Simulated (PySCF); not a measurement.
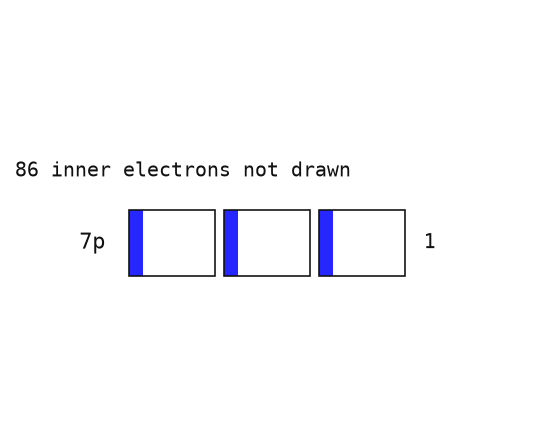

**Figure 1.** The outer shells of the nominal configuration: a box for each of the 2l + 1 orbitals, shaded by the share of the shell that is filled, with the electron count at the right.

**Ac²⁺: atomic calculation**

Ac²⁺, configuration 1s2 2s2 2p6 3s2 3p6 3d10 4s2 4p6 4d10 4f14 5s2 5p6 5d10 6s2 6p6 7p1, multiplicity 2. Computed at this level: unrestricted B97-3, cc-pVDZ-X2C, spin-free X2C-1e, Gaussian nucleus (PySCF).

## Input file
```python
from pyscf import gto, scf, dft, mp, cc
import basis_set_exchange as bse
mol = gto.M(atom="Ac 0 0 0", charge=2, spin=1, symmetry="D2h",
            basis=gto.basis.parse(bse.get_basis("cc-pVDZ-X2C", elements=["Ac"], fmt="nwchem")),
            nucmod="G")
mf = dft.UKS(mol, xc="HYB_GGA_XC_B97_3").sfx2c1e()
mf.irrep_nelec = {'Ag': (12, 12), 'B1g': (3, 3), 'B2g': (3, 3), 'B3g': (3, 3), 'Au': (1, 1), 'B1u': (7, 7), 'B2u': (8, 7), 'B3u': (7, 7)}
mf.kernel()
```

The script is an equivalent of what the driver set up; the driver started from orbitals of its own, so the log can be shorter than this script's would be, and it computed the properties (radii, ⟨L²⟩, response) afterwards. It held the occupations shell by shell, which the script's counts by irreducible representation don't always enforce.

Hardware: 1 CPU thread, shared host.

## Output (extracts)
```
damping factor = 0
level_shift factor = 0
DIIS = <class 'pyscf.scf.diis.CDIIS'>
diis_start_cycle = 1
diis_space = 10
diis_damp = 0
SCF conv_tol = 1e-09
SCF conv_tol_grad = None
number electrons alpha = 44  beta = 43
XC functionals = HYB_GGA_XC_B97_3
    T. W. Keal and D. J. Tozer.,  J. Chem. Phys. 123, 121103 (2005)
cycle= 1 E= -25707.0759512771  delta_E= -0.00568  |g|= 0.0232  |ddm|= 0.176
cycle= 2 E= -25707.0763491677  delta_E= -0.000398  |g|= 0.013  |ddm|= 0.0906
cycle= 3 E= -25707.0768888848  delta_E= -0.00054  |g|= 0.0102  |ddm|= 0.182
cycle= 4 E= -25707.0761829766  delta_E= 0.000706  |g|= 0.00338  |ddm|= 0.151
cycle= 5 E= -25707.0761060702  delta_E= 7.69e-05  |g|= 0.000736  |ddm|= 0.0349
cycle= 6 E= -25707.0761068489  delta_E= -7.79e-07  |g|= 0.000308  |ddm|= 0.00232
cycle= 7 E= -25707.076106269  delta_E= 5.8e-07  |g|= 3.82e-05  |ddm|= 0.00334
cycle= 8 E= -25707.0761062687  delta_E= 2.84e-10  |g|= 8.52e-06  |ddm|= 0.000185
converged SCF energy = -25707.0761062687  <S^2> = 0.75009424  2S+1 = 2.0000942
```

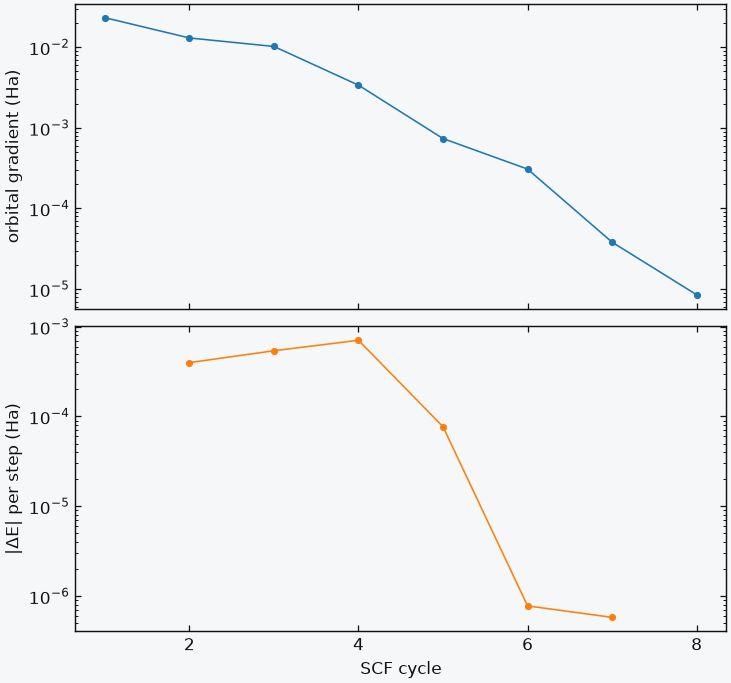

**Figure 2.** Convergence: orbital gradient and change of the energy from step to step (the smallest changes aren't drawn) against the SCF cycle. The residual falls at every step. It goes from 0.023 to 8.5×10⁻⁶ in 8 steps.

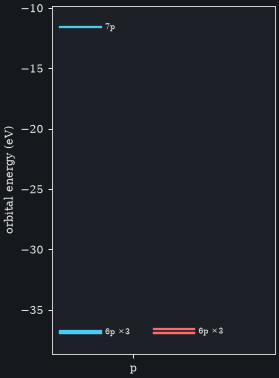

**Figure 3.** Orbital energies of the mean field, from the top down to −36.9 eV, by angular momentum, α spin at the left of each column and β at the right; ×n counts the orbitals under one label. Empty levels that the record names by l alone aren't drawn. The highest filled orbital is 7p α at −11.6 eV, the lowest empty one s α at −14.5 eV.

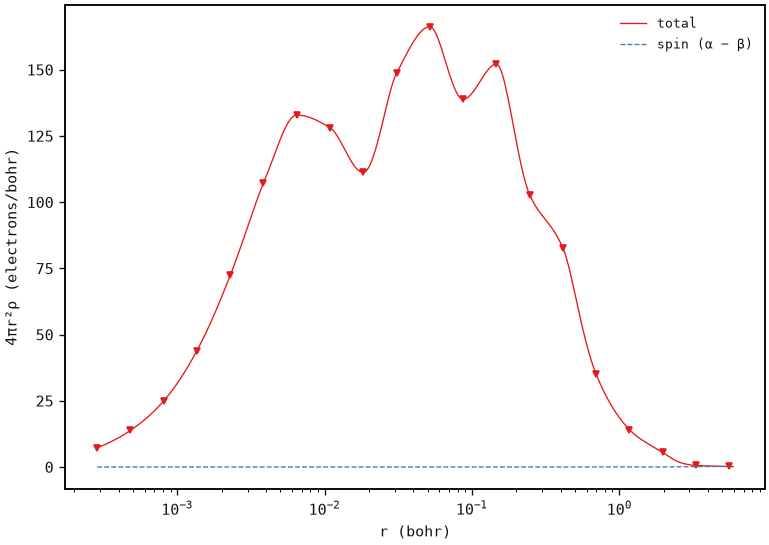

**Figure 4.** Spherically averaged radial density 4πr²ρ of the mean field and its spin part; markers are the stored points, which are sparse, and the line is a monotone interpolation between them. The largest stored value is 166 electrons/bohr at r = 0.052 bohr. Root-mean-square radii of the shells: 5s 0.758, 5p 0.851, 5d 1.02, 6s 1.69, 6p 2.03, 7p 4.97 bohr.

## Key numbers

```tsv
quantity	value
outcome	converged
total energy	−25707.0761 hartree
⟨S²⟩	0.750
⟨L²⟩	2.00
SCF iterations	8
CPU time	7.1 s (integrals apart)
```

## Remarks

The driver held the occupations shell by shell, and empty s and d levels lie below the filled 7p. Radii and densities are those of the two-component orbitals, without the picture-change correction, so the innermost s shells come out slightly too small (about 1 % for 1s near Z = 40, more for heavier atoms). This is not the ground configuration of the species.
